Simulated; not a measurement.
# C4H10SSi: shift of H14 from C5 to Si6, part 4 of 4

Wanted: the energy profile along the shift of H14 from C5 to Si6, from relaxed end points and a band of images. SMILES of the start: CC1(CS)C[SiH2]1.

RKS B3LYP-D4/6-31G*. The steps go on from the part before.

### 14 Frames and traces

The trajectory, every 8 steps (energies from step 0):

```tsv
time (fs)	T (K)	potential energy change (meV/atom)	total energy change (meV/atom)	H14–C5 (Å)	H14–Si6 (Å)
0.0	300	0.0	0.00	1.70	1.53
4.0	206	10.8	0.07	1.78	1.55
8.0	130	19.4	0.10	1.83	1.53
12.0	156	16.4	0.05	1.85	1.49
16.0	174	14.3	0.04	1.88	1.51
20.0	161	15.8	0.07	1.93	1.53
24.0	163	15.6	0.08	2.00	1.50
28.0	217	9.5	0.07	2.14	1.47
32.0	320	-2.2	0.02	2.35	1.49
36.0	329	-3.2	0.06	2.59	1.52
40.0	336	-4.0	0.10	2.81	1.50
44.0	408	-12.1	0.05	3.01	1.48
48.0	432	-14.9	0.04	3.17	1.51
52.0	456	-17.6	0.06	3.24	1.52
56.0	534	-26.4	0.08	3.20	1.48
60.0	669	-41.7	0.06	3.12	1.47
64.0	838	-60.9	0.01	3.03	1.51
68.0	867	-64.1	0.01	2.88	1.51
72.0	830	-59.8	0.12	2.74	1.47
76.0	1118	-92.5	0.03	2.71	1.49
80.0	1304	-113.5	-0.01	2.73	1.54
84.0	1269	-109.5	0.04	2.70	1.51
88.0	1263	-108.9	0.08	2.70	1.45
92.0	1439	-128.8	0.04	2.83	1.49
96.0	1574	-144.1	0.02	3.01	1.54
100.0	1576	-144.3	-0.01	3.09	1.50
```

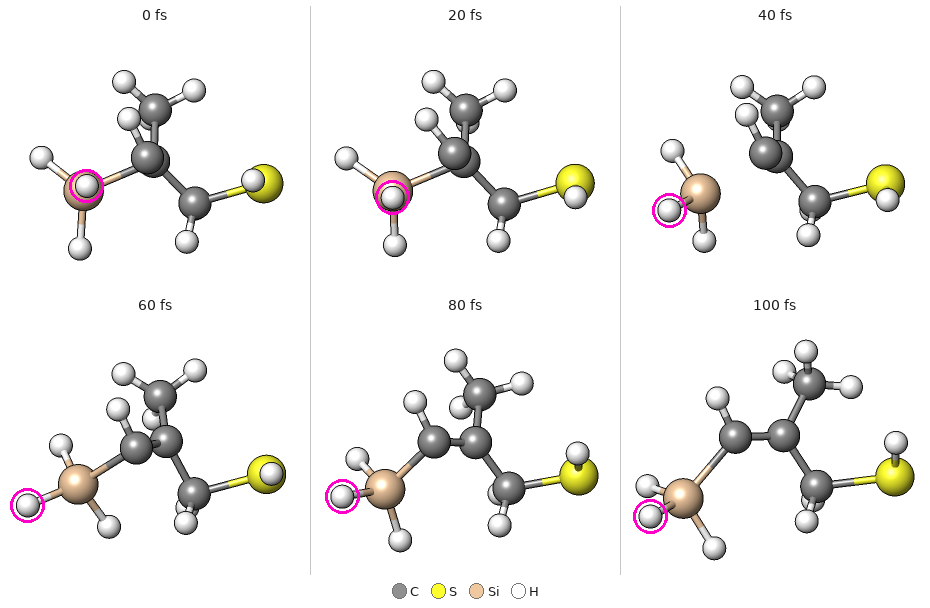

The system at six times, viewed from a chosen angle. Sticks join atoms within a bonding distance in each frame.

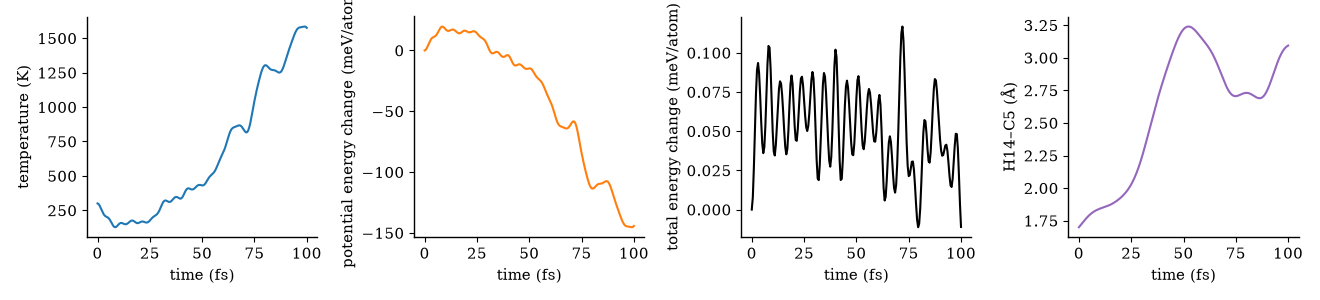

Traces against time; each panel has its own scale.

Bonds that form or break, judged by distance (formed within 1.15 times the sum of covalent radii and held on average over 12 fs, broken when stretched by half; pairs already stretched at the start don't count as bonds):

```tsv
time (fs)	bond	event
90.0	C2–Si6	breaks
```

The last frame stands with the bonds of end B.

### 15 Dynamics from the top

It starts at the highest inner image of the first converged band: 200 steps of 0.5 fs at constant energy, with velocities drawn for 100 K.

File input.yaml:

```yaml
crystal:
  periodic: [false, false, false]
  atoms:
    - { symbol: C, position_ang: [-0.578116, -1.520307, -0.023833] }
    - { symbol: C, position_ang: [-0.037302, -0.079926, -0.043219] }
    - { symbol: C, position_ang: [1.495893, -0.004179, 0.025662] }
    - { symbol: S, position_ang: [2.300169, -0.548302, -1.545501] }
    - { symbol: C, position_ang: [-0.621635, 0.917427, -0.968721] }
    - { symbol: Si, position_ang: [-0.896608, 1.1086, 1.191885] }
    - { symbol: H, position_ang: [-0.227059, -2.051664, -0.915101] }
    - { symbol: H, position_ang: [-1.672683, -1.537797, -0.024846] }
    - { symbol: H, position_ang: [-0.226493, -2.076855, 0.852371] }
    - { symbol: H, position_ang: [1.832552, 1.012824, 0.238588] }
    - { symbol: H, position_ang: [1.894505, -0.664773, 0.802114] }
    - { symbol: H, position_ang: [1.680863, 0.389117, -2.298159] }
    - { symbol: H, position_ang: [-1.644546, 0.603785, -1.255796] }
    - { symbol: H, position_ang: [-1.345587, 2.050882, 0.070398] }
    - { symbol: H, position_ang: [0.029396, 1.914266, 2.012151] }
    - { symbol: H, position_ang: [-2.00625, 0.464304, 1.926609] }
basis:
  gaussian: { orbitals: "6-31G*" }
hamiltonian:
  xc: b3lyp
  dispersion: d4
md:
  timestep: 0.5
  n_steps: 200
  ensemble: nve
  temperature: 100.0
  initial_velocities: maxwell_boltzmann
  seed: 2709
```

On the command line:

```sh
$ dft run input.yaml --threads 2 --pin off --max-ram 3072MiB --backend cpu --events-out ev --progress --plain --runs-dir out
```

The program printed, shortened:

```text
Warning: RAYON_NUM_THREADS=2 ignored (pool sized by the plan → 2); use --threads N
[...]
Functional definition: B3LYP
[...]
1350 factors; integrals over basis functions are off by at most 5.0e-4 eV
[...]
mean field -23020.18360096 eV, -845.9761436943 hartree, gradient 1.2e-5 eV, S^2 0.000000; 0 other end points of the search recorded, 0 dependent functions left out
[...]
md step    60: t =    30.00 fs  T =  1149.3 K  F+E_penalty+E_count = -23022.79700844 eV  E_kin = 2.079867 eV  conserved = -23020.71714166 eV  (29 SCF iters, 3 dispersion substeps)
md step    61: t =    30.50 fs  T =  1133.2 K  F+E_penalty+E_count = -23022.76735890 eV  E_kin = 2.050760 eV  conserved = -23020.71659920 eV  (30 SCF iters, 3 dispersion substeps)
md step    62: t =    31.00 fs  T =  1112.7 K  F+E_penalty+E_count = -23022.72992002 eV  E_kin = 2.013645 eV  conserved = -23020.71627509 eV  (30 SCF iters, 3 dispersion substeps)
```

### 16 The log goes on: dynamics from the highest image of the converged band

Output, continued, shortened:

```text
md step    63: t =    31.50 fs  T =  1091.0 K  F+E_penalty+E_count = -23022.69045554 eV  E_kin = 1.974345 eV  conserved = -23020.71611039 eV  (30 SCF iters, 3 dispersion substeps)
[...]
md step    83: t =    41.50 fs  T =   458.8 K  F+E_penalty+E_count = -23021.54236869 eV  E_kin = 0.830339 eV  conserved = -23020.71202988 eV  (30 SCF iters, 3 dispersion substeps)
[...]
md step   123: t =    61.50 fs  T =   672.6 K  F+E_penalty+E_count = -23021.93448719 eV  E_kin = 1.217254 eV  conserved = -23020.71723290 eV  (30 SCF iters, 3 dispersion substeps)
[...]
md step   141: t =    70.50 fs  T =   819.8 K  F+E_penalty+E_count = -23022.19756726 eV  E_kin = 1.483545 eV  conserved = -23020.71402181 eV  (31 SCF iters, 3 dispersion substeps)
md step   142: t =    71.00 fs  T =   891.6 K  F+E_penalty+E_count = -23022.32796950 eV  E_kin = 1.613503 eV  conserved = -23020.71446657 eV  (31 SCF iters, 3 dispersion substeps)
```

### 17 The log goes on: dynamics from the highest image of the converged band

Output, continued, shortened:

```text
md step   143: t =    71.50 fs  T =   974.0 K  F+E_penalty+E_count = -23022.47759345 eV  E_kin = 1.762504 eV  conserved = -23020.71508970 eV  (28 SCF iters, 3 dispersion substeps)
[...]
md step   157: t =    78.50 fs  T =   789.9 K  F+E_penalty+E_count = -23022.14415996 eV  E_kin = 1.429464 eV  conserved = -23020.71469584 eV  (30 SCF iters, 3 dispersion substeps)
[...]
Atom 12 at    -1.638708     0.560892    -1.380842 Å, force     0.787960     0.721351     0.554005 eV/Å
Atom 13 at    -0.559775     2.027281    -0.815073 Å, force     0.977630    -0.032736    -1.245688 eV/Å
Atom 14 at    -0.344147     2.476304     1.624064 Å, force     0.180536    -0.595431    -0.287063 eV/Å
Atom 15 at    -2.320809     0.962357     1.584725 Å, force     0.957864    -0.186793     0.126894 eV/Å
Dipole moment:    -0.183598     0.174413     0.216416 e Å
```

It took 6.1 min on 2 threads of AMD EPYC 9R45 (Zen 5), shared host; peak memory 0.33 GiB.

### 18 The trajectory

The trajectory, every 15 steps (energies from step 0):

```tsv
time (fs)	T (K)	potential energy change (meV/atom)	total energy change (meV/atom)	H14–C5 (Å)	H14–Si6 (Å)
0.0	100	0.0	0.00	1.70	1.53
7.5	44	6.3	0.04	1.62	1.54
15.0	77	2.6	0.03	1.55	1.58
22.5	297	-22.2	0.05	1.25	1.68
30.0	1149	-118.8	-0.16	1.25	2.51
37.5	976	-99.2	-0.16	1.28	2.96
45.0	457	-40.4	-0.06	1.13	2.74
52.5	1195	-123.9	-0.07	1.07	2.75
60.0	705	-68.4	-0.04	1.22	2.52
67.5	718	-70.0	-0.06	1.19	2.23
75.0	1277	-133.3	-0.17	1.06	2.62
82.5	527	-48.2	0.04	1.19	3.03
90.0	876	-87.9	-0.08	1.19	2.88
97.5	849	-84.6	0.08	1.00	2.29
100.0	791	-78.4	-0.17	1.08	2.18
```

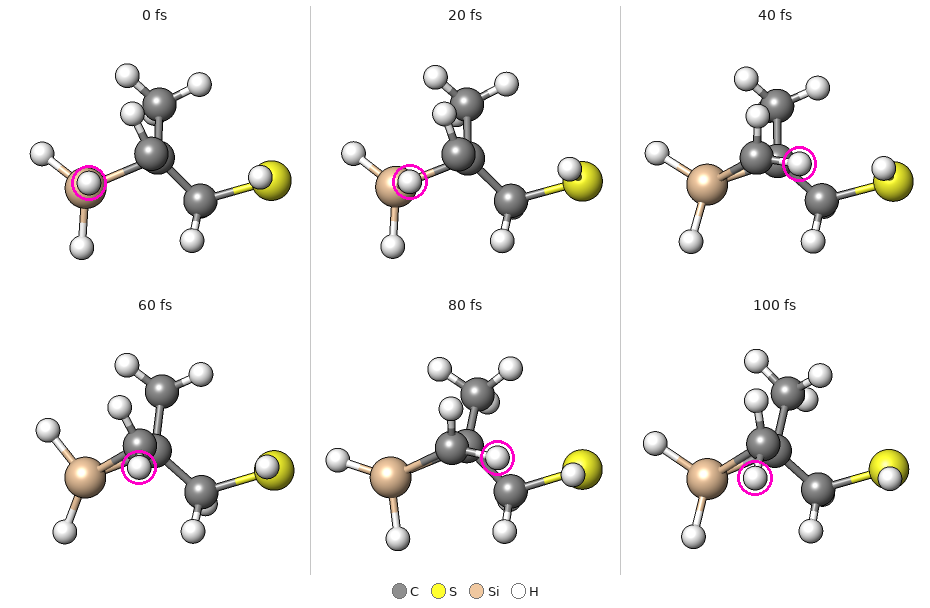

Six frames of the run, seen from a chosen angle. Sticks join atoms within a bonding distance in each frame.

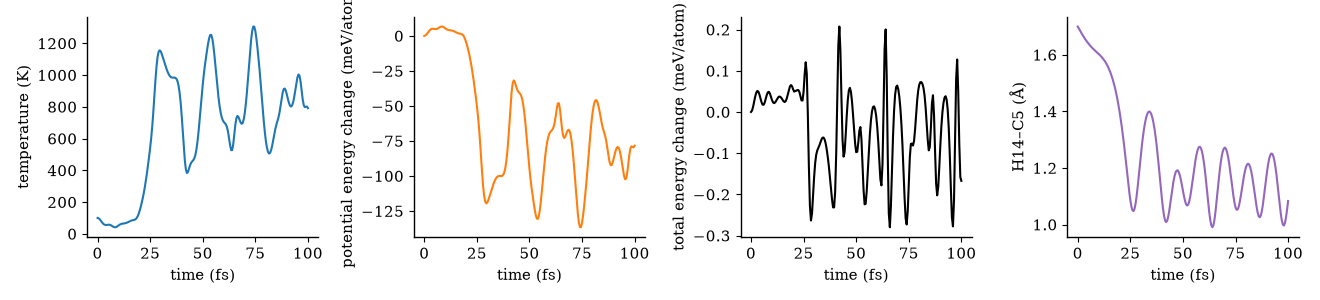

Traces against time; each panel has its own scale.

Bonds that form or break, judged by distance (formed within 1.15 times the sum of covalent radii and held on average over 12 fs, broken when stretched by half; pairs already stretched at the start don't count as bonds):

```tsv
time (fs)	bond	event
23.5	C5–H14	forms
27.5	Si6–H14	breaks
```

The last frame stands with the bonds of end A.

### 19 Summary of results

The summary covers parts 1 to 4.

| quantity | value |
| --- | --- |
| end A | 10 moves, 1.406 eV lower |
| end B | 19 moves, 4.131 eV lower |
| first band: barrier forwards | 2.88 eV |
| first band: barrier backwards | 3.44 eV |
| first band: second end relative to first | -0.556 eV |
| first band: highest image | 3 of 0 to 8, climbing |
| first band: band iterations | 21 |
| imaginary modes at the top | 785i cm⁻¹ |
| second band | not converged, 10 iterations, 7 inner images, none climbing |
| time, first and second band | 4.5 min and 2.1 min |
| trajectory at 300 K, after 100 fs | with the bonds of end B, at 1576 K |
| trajectory at 100 K, after 100 fs | with the bonds of end A, at 791 K |

What this shows: In the first band: the top lies 2.88 eV above the first end, or 112 kT at room temperature. Going back costs 3.44 eV, since the second end is 0.56 eV below the first. By distance, end A alone has C2–Si6, C5–H14 and end B alone has Si6–H14. One imaginary mode, as a first-order saddle point has. As for the second band: the cap on iterations is too low for the band to settle. These are electronic energies, with no zero-point or thermal terms. Tunnelling, which matters where hydrogen moves, is missing too.
